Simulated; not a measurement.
# GeH4O2S···H2: what the fields show

The calculation's input:

```
crystal:
  periodic: [false, false, false]
  atoms:
    - { symbol: Ge, position_ang: [-0.00245, 0.531003, -0.212908] }
    - { symbol: H, position_ang: [1.032691, -0.761046, 1.995088] }
    - { symbol: H, position_ang: [1.301061, -0.126232, -0.629846] }
    - { symbol: O, position_ang: [-0.825177, 1.311086, -1.55698] }
    - { symbol: H, position_ang: [-1.42422, 0.772332, -2.049024] }
    - { symbol: O, position_ang: [-1.075384, -0.742064, 0.350359] }
    - { symbol: H, position_ang: [-1.769327, -0.519084, 0.949289] }
    - { symbol: S, position_ang: [0.304524, 2.183348, 1.270894] }
    - { symbol: H, position_ang: [1.571944, 1.878485, 1.558198] }
    - { symbol: H, position_ang: [0.994837, -0.119028, 2.29783] }
basis:
  gaussian: { orbitals: def2-SVPD }
hamiltonian:
  xc: hf
relax:
  f_tol: 0.03
  max_steps: 50
output:
  orbitals: {}
```

Launched as:

```sh
dft run input.yaml --threads 4 --pin off --max-ram 5120MiB --backend cpu --events-out ev --progress --plain --runs-dir out
```

The fields are those of the run's last geometry, not of the input's.

These are results of an electronic-structure code, RHF/def2-SVPD, not measurements.

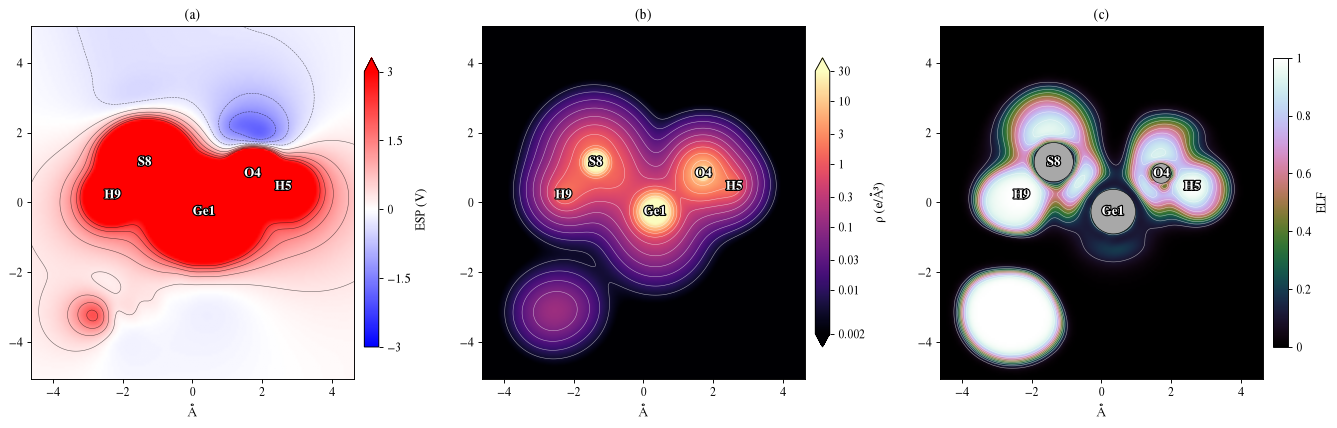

Figure 1. (a) molecular electrostatic potential; (b) total electron density; (c) ELF on the plane of atoms O4, Ge1 and S8. Grey discs cover the atomic cores in the ELF map.

Q: What do the fields say about this system?

A: Atoms in the plane: Ge, O, H and S. Ge–O (1.76 Å): ρ is about 0.99 e/Å³ halfway; the ELF peaks at about 0.85 in the valence shell of O, 0.6 Å from its nucleus, and is about 0.30 at the midpoint. Ge–S (2.22 Å): ρ at the midpoint is about 0.75 e/Å³; the ELF peaks at about 0.90 in the valence shell of S, 0.9 Å from its nucleus, and is about 0.85 at the midpoint. O–H (0.94 Å): ρ is about 3.8 e/Å³ halfway; the ELF climbs to about 1 towards the hydrogen, as it does in any bond to H; a covalent bond by its length. S–H (1.34 Å): ρ is about 1.4 e/Å³ halfway; the ELF climbs to about 1 towards the hydrogen. The ELF also peaks beside O4 and S8, away from the bonds: lone-pair regions. Outside the dense part of the complex the potential is most negative (−1.8 V) near O4.

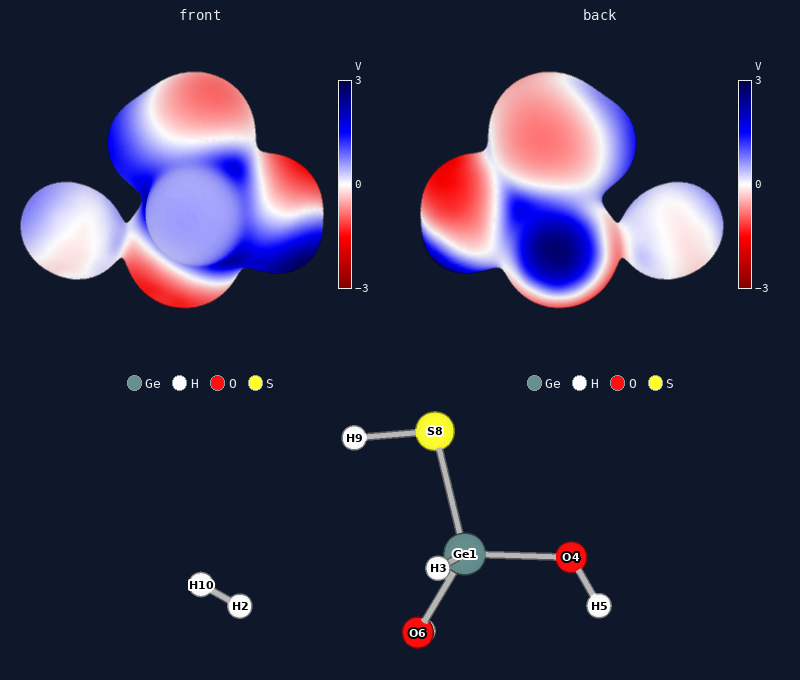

Figure 2. The electrostatic potential painted on the density surface at 0.002 e/bohr³, seen from the front and from behind; the colour scale runs from red (negative) to blue (positive). The bare structure is drawn below in the same view.

Q: Describe the electrostatic potential map.

A: The most negative region (about −1.5 V, or −35 kcal/mol for a unit charge) lies over O4, the most positive (about +2.7 V, or +62 kcal/mol for a unit charge) over H5 and H7. O4 is a likely acceptor of a hydrogen bond.

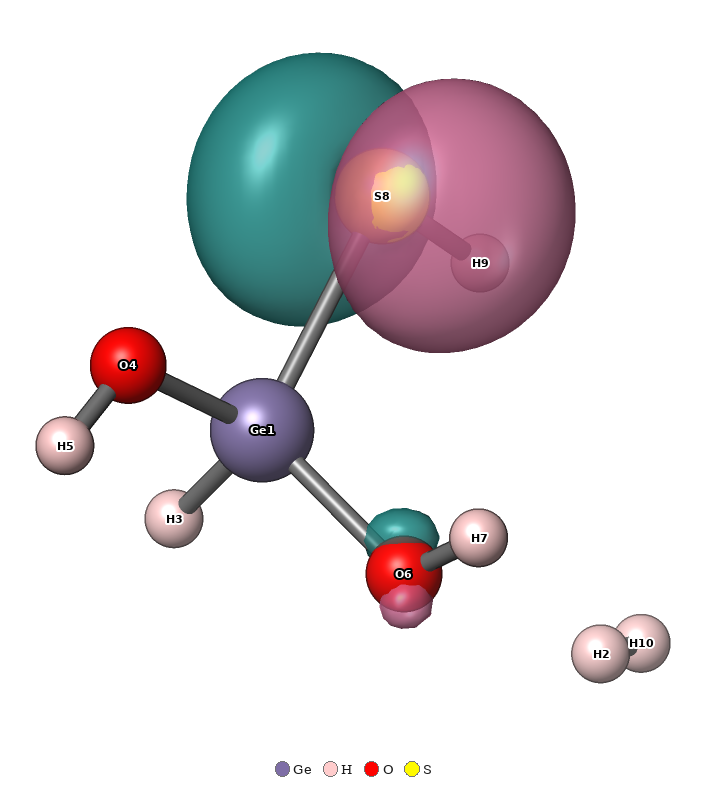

Figure 3. The HOMO at ±0.15 Å⁻³ᐟ² (teal and pink are the two phases), seen at an oblique angle.

Q: Where does this orbital lie, and at what energy?

A: It lies mainly on S8 (about 85 %); largely a lone pair of S8. Its energy is −10.58 eV.

Run time: the run behind this (10 atoms in its input) needed 42 s of wall time on 4 threads of Arm Neoverse V2, with a peak memory of 0.47 GiB. The host was shared with other jobs. The program was a development build.
